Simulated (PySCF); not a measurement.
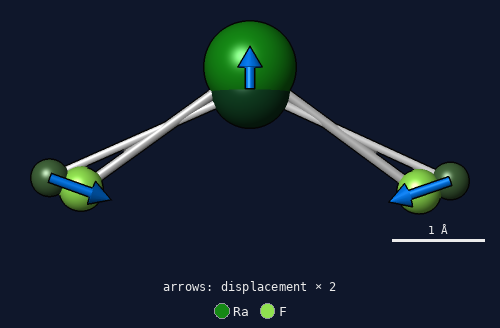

This is a relaxation of RaF₂. The starting structure is drawn faded, the final one solid; blue arrows show the displacements, 2 times their true length. The two geometries are superimposed by the best rigid fit.

Style: ball-and-stick. Shown face on.

The calculation used RKS PBE0, Ra CRENBL with ECP78, F def2-SVP; non-relativistic Hamiltonian with scalar-relativistic core potentials; density fitting in PySCF 2.14.0. Set-up: symmetry kept (C2v).

Q: Atoms of which element are displaced furthest, and by how much?

A: Fluorine: up to 0.37 Å, against 0.24 Å for radium.

Q: Describe the change and its energy.

A: The largest moves after the best rigid fit, 0.37 Å, are those of F atoms. Largest moves by element: F 0.37 Å, Ra 0.24 Å. Among the contacts that change: F–Ra 2.417 → 2.298 Å. Among the angles between lasting bonds that change: F–Ra–F 131.8° → 108.1°. The energy falls by 19.3 kJ/mol in 8 geometry steps. Largest force component: 1.1 eV/Å at the start, 0.0026 eV/Å at the end. Cost: 8 s on 2 threads of Arm Neoverse V2, on a shared host, peak memory 0.38 GiB.
